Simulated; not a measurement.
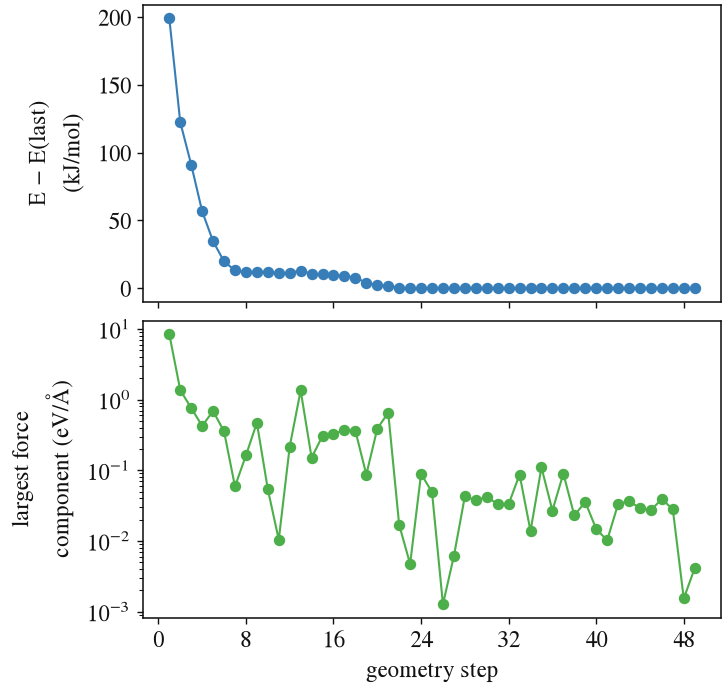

History of a geometry optimisation.

```
crystal:
  periodic: [false, false, false]
  atoms:
    - {symbol: Sn, position_ang: [-0.888829, -0.573177, -0.084311]}
    - {symbol: H, position_ang: [0.835407, -1.202993, 0.831095]}
    - {symbol: H, position_ang: [-0.718158, -1.825422, -1.204066]}
    - {symbol: H, position_ang: [-1.710801, -0.700912, 1.385878]}
    - {symbol: H, position_ang: [-1.793667, 0.675883, -0.980766]}
    - {symbol: H, position_ang: [1.231726, 0.090835, 0.416256]}
    - {symbol: N, position_ang: [0.896731, 0.820942, -0.009579]}
    - {symbol: H, position_ang: [0.799260, 1.671782, 0.539193]}
    - {symbol: H, position_ang: [1.348432, 1.043061, -0.893701]}
basis:
  gaussian: {orbitals: def2-TZVP}
hamiltonian: {xc: pbe0, dispersion: d4}
relax: {f_tol: 0.005, max_steps: 200}
```

Command:
```bash
dft run in.yaml --threads 2 --pin off --events-out ev --progress --plain --max-ram 4352MiB
```

Question: How did it end, and what did it gain?

Answer: The optimisation met its thresholds at geometry 49, counting the start as the first. The energy fell by about 200 kJ/mol from the first step to the last, with a rise at step 13. The largest force on an atom goes from about 8.4 eV/Å at the start to 4 × 10⁻³ eV/Å at the end.

Run time: the PBE0-D4/def2-TZVP run behind this (9 atoms in its input) needed 48 s of wall time on 2 threads (processor not recorded). The program was a development build.
